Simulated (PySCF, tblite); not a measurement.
# C4H6O: protonation

What do calculations give for the protonation of C4H6O (`C1=CCOC1`)?

Computed with tblite 0.8.0 and PySCF 2.14.0 and routines of our own; the level stands in each step. Atoms count from 0.

### Step 1. The system as given

11 atoms, charge 0, multiplicity 1; geometry from: start built from the parent or by distance geometry.

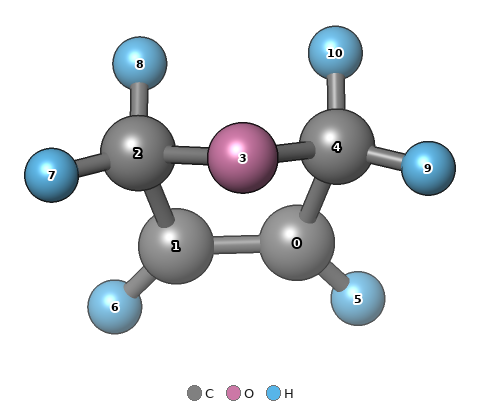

The starting geometry (carbon grey, oxygen pink, hydrogen blue).

### Step 2. Geometry optimisation with GFN2-xTB

The job: settings as JSON, then the geometry in Å.

```
{"job": {"kind": "relax", "xc": "GFN2-xTB", "basis": "xTB"}, "charge": 0, "multiplicity": 1}
C     -0.740300     0.826000    -0.170900
C      0.532500     0.978400     0.128900
C      1.117500    -0.407500     0.315600
O     -0.033200    -1.055400     0.753700
C     -0.979900    -0.665100    -0.182900
H     -1.497200     1.612500    -0.367400
H      1.066300     1.924500     0.253200
H      1.972100    -0.435300     0.996500
H      1.322600    -0.765600    -0.713400
H     -2.016700    -0.906100     0.117000
H     -0.732900    -1.101100    -1.182300
```

The run is started by

```
$ OMP_NUM_THREADS=1 python redox_run.py task.json out
```

One launch serves the whole session: the jobs run in the order shown.

What it wrote:

```text
step      E/eV     max force
  0    -425.37347    2.365
  1    -425.50798    1.267
  2    -425.55911    0.778
  3    -425.58898    0.577
  4    -425.62206    0.403
  5    -425.63796    0.451
  6    -425.67726    0.581
  7    -425.71954    0.549
  8    -425.74973    0.539
  9    -425.77125    0.404
 10    -425.79825    0.418
 11    -425.81439    0.393
 12    -425.83712    0.348
 13    -425.85871    0.275
 14    -425.87207    0.268
 15    -425.87806    0.266
 16    -425.88426    0.229
 17    -425.89164    0.195
 18    -425.89782    0.216
 19    -425.89731    0.327
 20    -425.90385    0.171
 21    -425.90548    0.135
 22    -425.90843    0.090
 23    -425.90921    0.079
 24    -425.90989    0.064
 25    -425.91027    0.067
 26    -425.91067    0.058
 27    -425.91097    0.046
 28    -425.91125    0.043
 29    -425.91154    0.045
 30    -425.91186    0.047
 31    -425.91210    0.034
 32    -425.91223    0.024
 33    -425.91230    0.020
 34    -425.91238    0.024
 35    -425.91246    0.024
 36    -425.91254    0.018
 37    -425.91258    0.012
 38    -425.91260    0.013
 39    -425.91261    0.009
```

Hardware: 1 thread of Arm Neoverse V1, shared host.

The steps of the relaxation: (not every step is listed)

```tsv
step	energy from step 0 (eV)	largest force (eV/Å)
0	0.0000	2.3647
1	-0.1345	1.2672
2	-0.1856	0.7775
3	-0.2155	0.5767
4	-0.2486	0.4028
5	-0.2645	0.4507
6	-0.3038	0.5808
7	-0.3461	0.5490
8	-0.3763	0.5389
10	-0.4248	0.4175
12	-0.4637	0.3478
14	-0.4986	0.2680
16	-0.5108	0.2292
18	-0.5244	0.2160
20	-0.5304	0.1709
22	-0.5350	0.0897
24	-0.5364	0.0639
26	-0.5372	0.0581
28	-0.5378	0.0432
30	-0.5384	0.0472
32	-0.5388	0.0236
34	-0.5389	0.0243
35	-0.5390	0.0243
36	-0.5391	0.0176
37	-0.5391	0.0118
38	-0.5391	0.0131
39	-0.5391	0.0087
```

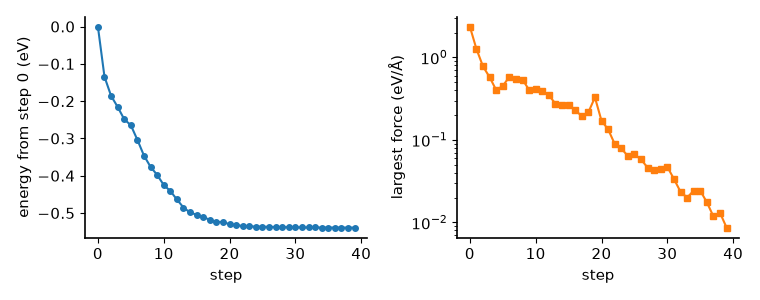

Energy and largest force along the relaxation.

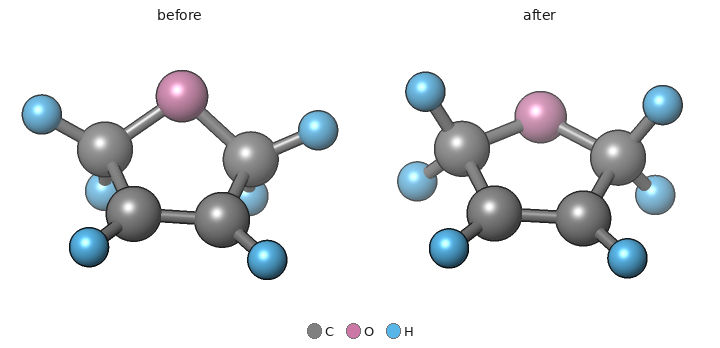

Before and after, at one scale.

Distances of close pairs at the start and the end, largest changes first:

```tsv
bond	before (Å)	after (Å)	change (Å)
C0–H5	1.109	1.073	-0.036
O3–C4	1.388	1.420	+0.032
C2–O3	1.391	1.420	+0.029
C1–H6	1.093	1.073	-0.020
C1–C2	1.516	1.497	-0.019
C4–H10	1.118	1.099	-0.019
C0–C4	1.510	1.497	-0.013
C2–H8	1.109	1.099	-0.009
```

The final coordinates are the input of the step that follows.

### Step 3. Infrared spectrum with GFN2-xTB

The job: settings as JSON, then the geometry in Å.

```
{"job": {"kind": "ir", "xc": "GFN2-xTB", "basis": "xTB"}, "charge": 0, "multiplicity": 1}
C     -0.731644     0.812927    -0.225549
C      0.547910     0.971130     0.060034
C      1.179221    -0.366540     0.291243
O      0.138797    -1.314800     0.105729
C     -1.071802    -0.644816    -0.213226
H     -1.465249     1.566099    -0.441362
H      1.108068     1.883998     0.131843
H      1.586182    -0.459053     1.308684
H      1.992422    -0.568403    -0.420667
H     -1.834426    -0.884335     0.541441
H     -1.438631    -0.990866    -1.190096
```

What it wrote:

```text
mode    cm-1     km/mol
  1      97.0     12.98
  2     371.2      0.00
  3     716.5     11.49
  4     718.1      3.97
  5     781.1      2.64
  6     854.8      0.00
  7     948.0     32.95
  8     954.5      0.01
  9     994.1      0.01
 10    1000.5      9.85
 11    1042.1      2.01
 12    1083.5      0.00
 13    1092.2     79.02
 14    1132.5      0.71
 15    1162.1      0.00
 16    1251.2      6.66
 17    1289.3      0.02
 18    1293.7      5.06
 19    1475.7      4.39
 20    1476.1      1.50
 21    1694.1      1.45
 22    2842.4     57.24
 23    2845.0     48.68
 24    2886.4     96.62
 25    2889.4     27.43
 26    3142.3     10.31
 27    3158.5     32.53
ZPE 234.421  H(298)-E 249.002  G(298)-E 164.231 kJ/mol  S 284.32 J/(mol K)
```

Which atoms move in the most intense modes:

```tsv
cm⁻¹	km/mol	atoms
97	13.0	O3 34 %, C4 11 %, C2 11 %
948	33.0	O3 37 %, C4 21 %, C2 21 %
1092	79.0	O3 37 %, C2 24 %, C4 24 %
2842	57.2	H7 48 %, H8 43 %
2845	48.7	H10 46 %, H9 45 %
2886	96.6	H8 46 %, H7 41 %
2889	27.4	H9 44 %, H10 43 %
3158	32.5	H5 49 %, H6 42 %
```

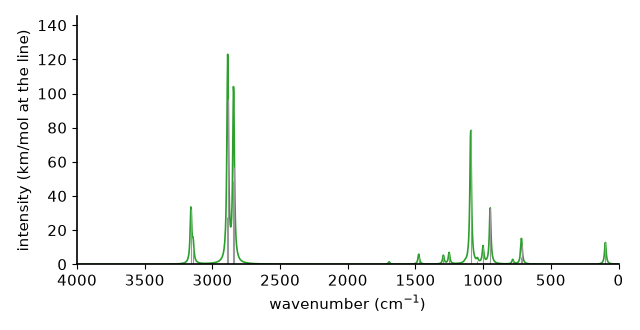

The infrared spectrum from these modes, unscaled. Lines are broadened to a width of 14 cm⁻¹ (Lorentzian).

### Step 4. Relaxing the molecule at PBE0-D3(BJ)/def2-SVP

The job, as its differences from that of step 3:

```diff
@@ -1,2 +1,2 @@
-{"job": {"kind": "ir", "xc": "GFN2-xTB", "basis": "xTB"}, "charge": 0, "multiplicity": 1}
+{"job": {"xc": "PBE0", "basis": "def2-SVP", "d3": "d3bj", "grid": 1, "kind": "geom"}, "charge": 0, "multiplicity": 1}
 C     -0.731644     0.812927    -0.225549
```

What it wrote:

```text
step   0  E = -230.78533008  max force = 0.012850
step   1  E = -230.78653536  max force = 0.002610
step   2  E = -230.78655837  max force = 0.000226
step   3  E = -230.78656082  max force = 0.000445
optimisation converged
```

Wall time 13 s (1 thread of Arm Neoverse V1, shared host).

Along the way:

```tsv
step	energy from step 0 (eV)	largest force component (eV/Å)
0	0.0000	0.6608
1	-0.0328	0.1342
2	-0.0334	0.0116
3	-0.0335	0.0229
```

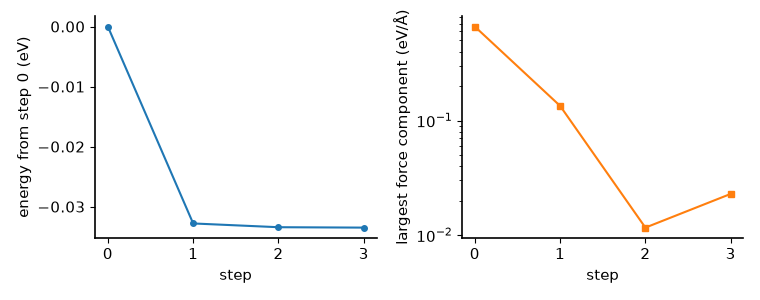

Energy and largest force along the relaxation.

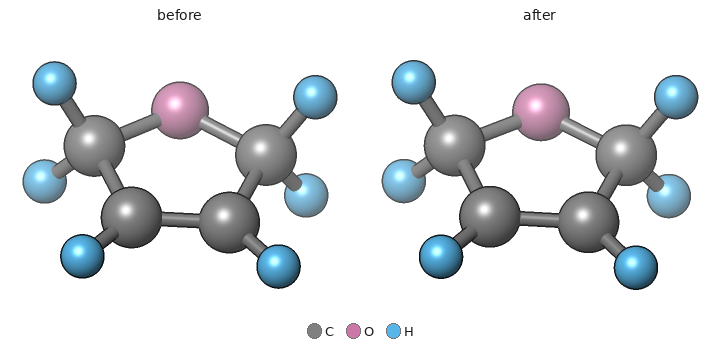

The geometry before (left) and after (right).

Close pairs (by a distance rule), those that changed most:

```tsv
bond	before (Å)	after (Å)	change (Å)
C0–H5	1.073	1.091	+0.018
C1–H6	1.073	1.091	+0.018
C0–C1	1.321	1.332	+0.011
O3–C4	1.420	1.410	-0.010
C2–O3	1.420	1.410	-0.010
C4–H9	1.099	1.109	+0.010
C2–H7	1.100	1.109	+0.009
C4–H10	1.099	1.109	+0.009
```

The end geometry stands in the next job.

```tsv
at the end point	value
point group (found at 0.08 Å tolerance)	C2v
rotational constants (GHz, main isotopes)	8.082, 7.985, 4.231
dipole moment (D)	1.64
```

### Step 5. Harmonic vibrations (C₄H₆O): PBE0-D3(BJ)/def2-SVP

The job: settings as JSON, then the geometry in Å.

```
{"job": {"xc": "PBE0", "basis": "def2-SVP", "d3": "d3bj", "grid": 2, "kind": "hessian"}, "charge": 0, "multiplicity": 1}
C     -0.727613     0.818160    -0.214594
C      0.566683     0.959199     0.066693
C      1.176918    -0.391906     0.279481
O      0.125374    -1.309337     0.078715
C     -1.079460    -0.637409    -0.211034
H     -1.442581     1.616347    -0.420081
H      1.121160     1.896239     0.137255
H      1.599630    -0.501388     1.298856
H      2.004174    -0.594005    -0.430220
H     -1.851076    -0.877439     0.548392
H     -1.480882    -0.973313    -1.188254
```

What it wrote:

```text
coarse grid: 9152 points
cycle   1  E = -230.6906154032  dE =  6.865e-01  |g| = 5.223e-01  |ddm| = 3.389e+00
cycle   2  E = -230.6473201811  dE =  4.330e-02  |g| = 7.202e-01  |ddm| = 1.134e+00
cycle   3  E = -230.7457766922  dE = -9.846e-02  |g| = 5.936e-02  |ddm| = 6.801e-01
cycle   4  E = -230.7463850849  dE = -6.084e-04  |g| = 2.430e-02  |ddm| = 6.774e-02
cycle   5  E = -230.7465368745  dE = -1.518e-04  |g| = 4.241e-03  |ddm| = 2.859e-02
cycle   6  E = -230.7465408567  dE = -3.982e-06  |g| = 2.120e-04  |ddm| = 4.908e-03
final grid: 88272 points
cycle   7  E = -230.7865896185  dE = -1.529e-05  |g| = 9.153e-03  |ddm| = 2.544e-02
cycle   8  E = -230.7865753802  dE =  1.424e-05  |g| = 1.273e-02  |ddm| = 1.584e-02
cycle   9  E = -230.7866070404  dE = -3.166e-05  |g| = 8.820e-04  |ddm| = 9.283e-03
cycle  10  E = -230.7866072261  dE = -1.857e-07  |g| = 1.105e-04  |ddm| = 1.008e-03
cycle  11  E = -230.7866072285  dE = -2.375e-09  |g| = 1.670e-05  |ddm| = 1.063e-04
cycle  12  E = -230.7866072286  dE = -4.889e-11  |g| = 6.750e-06  |ddm| = 2.665e-05
converged SCF energy = -230.7866072286

mode    cm-1
  1     108.1
  2     386.7
  3     680.7
  4     771.9
  5     818.7
  6     932.4
  7     960.2
  8     961.3
  9    1011.6
 10    1022.1
 11    1054.8
 12    1109.3
 13    1178.0
 14    1188.4
 15    1226.7
 16    1312.8
 17    1380.2
 18    1397.8
 19    1492.8
 20    1507.3
 21    1724.2
 22    2997.1
 23    3004.6
 24    3030.1
 25    3032.4
 26    3236.6
 27    3260.0
ZPE 243.959  H(298)-E 258.254  G(298)-E 173.919 kJ/mol  S 282.86 J/(mol K)
```

Run time: 2.2 min. Hardware: 1 thread of Arm Neoverse V1, shared host; peak memory 1.5 GiB.

Zero-point energy 243.96 kJ/mol (xTB gave 234.42).

### Step 6. Single point (C4H6O): wB97X-D3(BJ)/def2-TZVP

Geometry: PBE0-D3(BJ)/def2-SVP.

The job, as its differences from that of step 5:

```diff
@@ -1,2 +1,2 @@
-{"job": {"xc": "PBE0", "basis": "def2-SVP", "d3": "d3bj", "grid": 2, "kind": "hessian"}, "charge": 0, "multiplicity": 1}
+{"job": {"kind": "sp", "xc": "wB97X", "basis": "def2-TZVP", "d3": "d3bj", "grid": 2}, "charge": 0, "multiplicity": 1}
 C     -0.727613     0.818160    -0.214594
```

What it wrote:

```text
coarse grid: 9152 points
cycle   1  E = -231.3431309638  dE =  9.598e-01  |g| = 5.771e-01  |ddm| = 2.415e+00
cycle   2  E = -231.3478997253  dE = -4.769e-03  |g| = 6.124e-01  |ddm| = 6.612e-01
cycle   3  E = -231.4086595384  dE = -6.076e-02  |g| = 4.500e-02  |ddm| = 3.249e-01
cycle   4  E = -231.4091014278  dE = -4.419e-04  |g| = 1.646e-02  |ddm| = 5.331e-02
cycle   5  E = -231.4091708576  dE = -6.943e-05  |g| = 4.660e-03  |ddm| = 1.834e-02
cycle   6  E = -231.4091767903  dE = -5.933e-06  |g| = 5.004e-04  |ddm| = 5.507e-03
final grid: 88272 points
cycle   7  E = -231.3995862661  dE = -4.241e-05  |g| = 5.421e-03  |ddm| = 3.077e-02
cycle   8  E = -231.3995859126  dE =  3.535e-07  |g| = 5.724e-03  |ddm| = 5.740e-03
cycle   9  E = -231.3995910321  dE = -5.120e-06  |g| = 3.158e-04  |ddm| = 2.661e-03
cycle  10  E = -231.3995910508  dE = -1.868e-08  |g| = 1.588e-04  |ddm| = 4.245e-04
cycle  11  E = -231.3995910568  dE = -6.046e-09  |g| = 2.042e-05  |ddm| = 1.421e-04
converged SCF energy = -231.3995910568
```

Run time: 8.6 s. Hardware: 1 thread of Arm Neoverse V1, shared host; peak memory 0.65 GiB.

### Step 7. Geometry optimisation with GFN2-xTB

This step treats C4H7O+, `C1=CC[OH+]C1`.

The job: settings as JSON, then the geometry in Å.

```
{"job": {"kind": "relax", "xc": "GFN2-xTB", "basis": "xTB"}, "charge": 1, "multiplicity": 1}
C     -0.711400     0.812000    -0.219900
C      0.556000     0.967900     0.043700
C      1.194400    -0.399500     0.282700
O      0.122900    -1.294700     0.058100
C     -1.082700    -0.641200    -0.199700
H     -1.453600     1.614600    -0.428900
H      1.121600     1.902100     0.126200
H      1.611100    -0.492400     1.303900
H      2.013200    -0.600800    -0.431400
H     -1.860400    -0.880100     0.553700
H     -1.487800    -0.977300    -1.195100
H     -0.033400    -1.563600     1.025300
```

What it wrote:

```text
step      E/eV     max force
  0    -426.70219    3.987
  1    -426.97884    1.831
  2    -427.03140    1.037
  3    -427.05667    0.648
  4    -427.09320    0.615
  5    -427.12056    0.501
  6    -427.14152    0.366
  7    -427.15491    0.280
  8    -427.16202    0.293
  9    -427.16748    0.201
 10    -427.17032    0.129
 11    -427.17160    0.129
 12    -427.17238    0.112
 13    -427.17291    0.068
 14    -427.17317    0.038
 15    -427.17327    0.034
 16    -427.17335    0.036
 17    -427.17342    0.027
 18    -427.17347    0.018
 19    -427.17351    0.020
 20    -427.17356    0.026
 21    -427.17364    0.028
 22    -427.17376    0.030
 23    -427.17392    0.033
 24    -427.17413    0.044
 25    -427.17444    0.062
 26    -427.17483    0.058
 27    -427.17522    0.057
 28    -427.17561    0.051
 29    -427.17605    0.074
 30    -427.17663    0.098
 31    -427.17739    0.095
 32    -427.17829    0.065
 33    -427.17915    0.060
 34    -427.17974    0.057
 35    -427.17997    0.105
 36    -427.18016    0.043
 37    -427.18046    0.033
 38    -427.18062    0.029
 39    -427.18075    0.014
 40    -427.18078    0.012
 41    -427.18080    0.011
 42    -427.18082    0.015
 43    -427.18085    0.014
 44    -427.18087    0.013
 45    -427.18089    0.012
 46    -427.18090    0.014
 47    -427.18092    0.017
 48    -427.18094    0.013
 49    -427.18095    0.006
```

Step by step: (not every step is listed)

```tsv
step	energy from step 0 (eV)	largest force (eV/Å)
0	0.0000	3.9868
1	-0.2767	1.8306
2	-0.3292	1.0368
3	-0.3545	0.6483
4	-0.3910	0.6151
5	-0.4184	0.5008
6	-0.4393	0.3661
7	-0.4527	0.2803
8	-0.4598	0.2929
11	-0.4694	0.1290
14	-0.4710	0.0377
17	-0.4712	0.0274
20	-0.4714	0.0263
23	-0.4717	0.0326
26	-0.4726	0.0576
29	-0.4739	0.0739
32	-0.4761	0.0652
35	-0.4778	0.1046
38	-0.4784	0.0285
41	-0.4786	0.0112
44	-0.4787	0.0130
45	-0.4787	0.0118
46	-0.4787	0.0136
47	-0.4787	0.0168
48	-0.4788	0.0131
49	-0.4788	0.0064
```

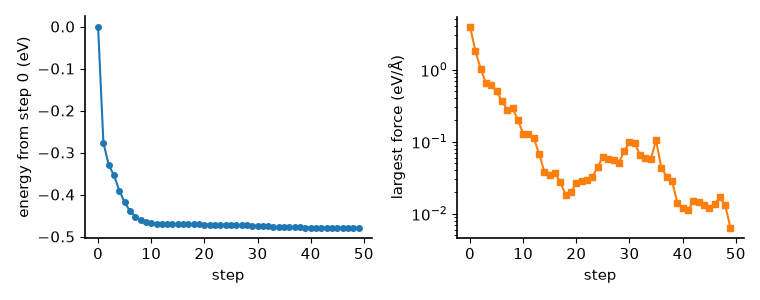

Energy and largest force along the relaxation.

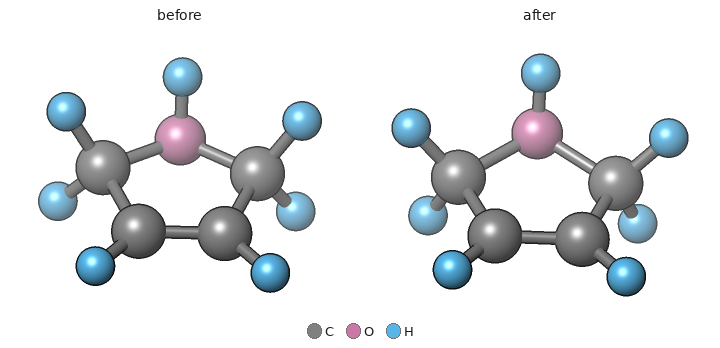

The geometry before (left) and after (right).

Distances of close pairs at the start and the end, largest changes first:

```tsv
bond	before (Å)	after (Å)	change (Å)
O3–C4	1.395	1.478	+0.082
C2–O3	1.414	1.478	+0.064
C0–H5	1.113	1.073	-0.040
O3–H11	1.016	0.976	-0.040
C1–C2	1.528	1.496	-0.032
C4–H10	1.126	1.096	-0.030
C1–H6	1.095	1.073	-0.023
C4–H9	1.109	1.091	-0.018
```

The final coordinates are the input of the step that follows.

### Step 8. Infrared spectrum with GFN2-xTB

The job: settings as JSON, then the geometry in Å.

```
{"job": {"kind": "ir", "xc": "GFN2-xTB", "basis": "xTB"}, "charge": 1, "multiplicity": 1}
C     -0.730315     0.825107    -0.184471
C      0.553479     0.967826     0.092546
C      1.211070    -0.365066     0.265629
O      0.086536    -1.323549     0.287075
C     -1.106061    -0.622370    -0.232558
H     -1.450147     1.597146    -0.374633
H      1.107815     1.882024     0.178156
H      1.806263    -0.456280     1.174802
H      1.832483    -0.626416    -0.598147
H     -1.985861    -0.876681     0.359652
H     -1.253048    -0.968431    -1.261651
H     -0.082483    -1.586404     1.212158
```

What it wrote:

```text
mode    cm-1     km/mol
  1     126.0     11.20
  2     381.4      0.17
  3     645.0     12.49
  4     729.1     48.88
  5     747.6      1.26
  6     802.3    128.42
  7     846.9     59.15
  8     862.4      0.48
  9     900.1     22.40
 10     952.5     13.69
 11     994.8     35.58
 12     999.3     11.94
 13    1031.9      5.97
 14    1068.0      5.04
 15    1097.7     12.57
 16    1143.9      8.29
 17    1199.8     60.39
 18    1233.5      9.75
 19    1259.5      1.80
 20    1270.5      0.60
 21    1420.1     24.21
 22    1421.3     24.55
 23    1687.7      0.00
 24    2965.0      2.73
 25    2965.7      3.94
 26    3009.5      1.09
 27    3011.6      0.27
 28    3163.6     15.39
 29    3179.1      8.25
 30    3307.0    112.55
ZPE 265.707  H(298)-E 280.626  G(298)-E 193.644 kJ/mol  S 291.74 J/(mol K)
```

The strongest bands and the atoms that carry them (share of the mass-weighted mode):

```tsv
cm⁻¹	km/mol	atoms
729	48.9	H6 33 %, H5 32 %
802	128.4	H11 62 %, O3 16 %
847	59.1	O3 38 %, C4 24 %, C2 23 %
995	35.6	H5 15 %, H6 15 %, C2 15 %, C4 14 %
1200	60.4	H11 45 %, H9 12 %, H7 12 %
1420	24.2	H9 28 %, H10 27 %, H7 19 %, H8 18 %
1421	24.6	H7 28 %, H8 27 %, H9 19 %, H10 18 %
3307	112.5	H11 94 %
```

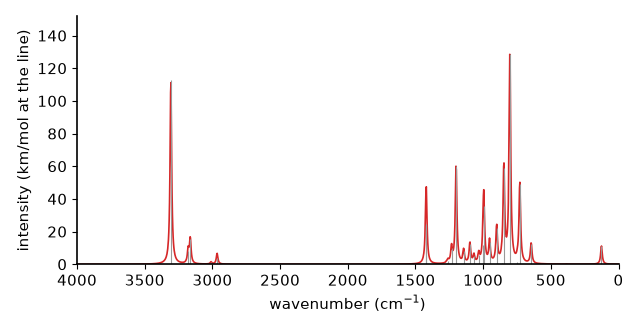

The infrared spectrum from these modes, unscaled. Lines are broadened to a width of 14 cm⁻¹ (Lorentzian).

### Step 9. Relaxing the molecule at PBE0-D3(BJ)/def2-SVP

This step treats C4H7O+, `C1=CC[OH+]C1`.

The job, as its differences from that of step 8:

```diff
@@ -1,2 +1,2 @@
-{"job": {"kind": "ir", "xc": "GFN2-xTB", "basis": "xTB"}, "charge": 1, "multiplicity": 1}
+{"job": {"xc": "PBE0", "basis": "def2-SVP", "d3": "d3bj", "grid": 1, "kind": "geom"}, "charge": 1, "multiplicity": 1}
 C     -0.730315     0.825107    -0.184471
```

What it wrote:

```text
step   0  E = -231.10090106  max force = 0.017591
step   1  E = -231.10500325  max force = 0.005224
step   2  E = -231.10587906  max force = 0.003697
step   3  E = -231.10615428  max force = 0.003151
step   4  E = -231.10641900  max force = 0.001269
step   5  E = -231.10648157  max force = 0.000569
step   6  E = -231.10649152  max force = 0.000454
step   7  E = -231.10648877  max force = 0.000176
step   8  E = -231.10648814  max force = 0.000085
optimisation converged
```

It took 33 s on 1 thread of Arm Neoverse V1, shared host.

Step by step:

```tsv
step	energy from step 0 (eV)	largest force component (eV/Å)
0	0.0000	0.9046
1	-0.1116	0.2686
2	-0.1355	0.1901
3	-0.1429	0.1620
4	-0.1502	0.0653
5	-0.1519	0.0293
6	-0.1521	0.0233
7	-0.1520	0.0091
8	-0.1520	0.0044
```

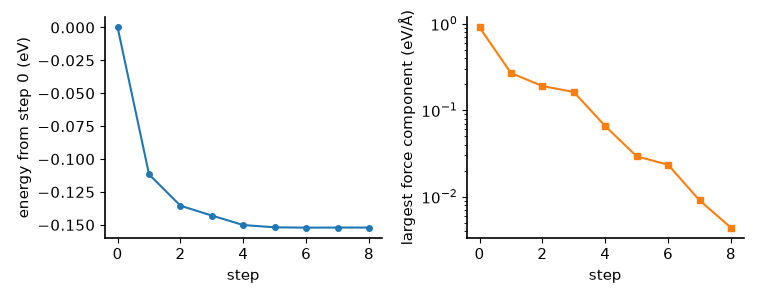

Energy and force, step by step.

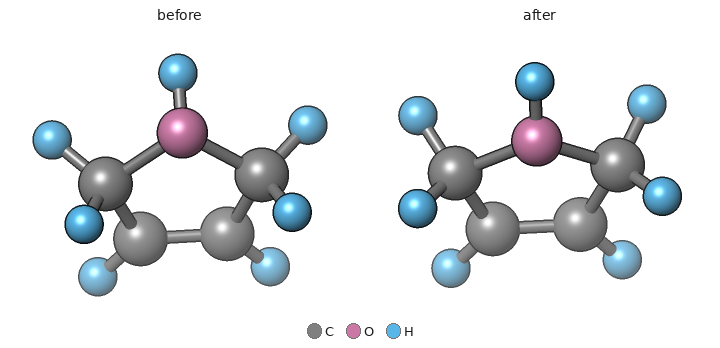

Before and after, at one scale.

Close pairs (by a distance rule), those that changed most:

```tsv
bond	before (Å)	after (Å)	change (Å)
C0–H5	1.073	1.091	+0.019
C1–H6	1.073	1.091	+0.019
C2–O3	1.478	1.492	+0.014
O3–C4	1.478	1.491	+0.014
C2–H7	1.090	1.102	+0.011
C4–H9	1.091	1.102	+0.011
C1–C2	1.496	1.486	-0.010
C0–C1	1.321	1.331	+0.010
```

The final coordinates are the input of the step that follows.

```tsv
at the end point	value
point group (found at 0.08 Å tolerance)	Cs
rotational constants (GHz, main isotopes)	7.617, 7.470, 3.984
```

(Continued in part 2 of 3.)
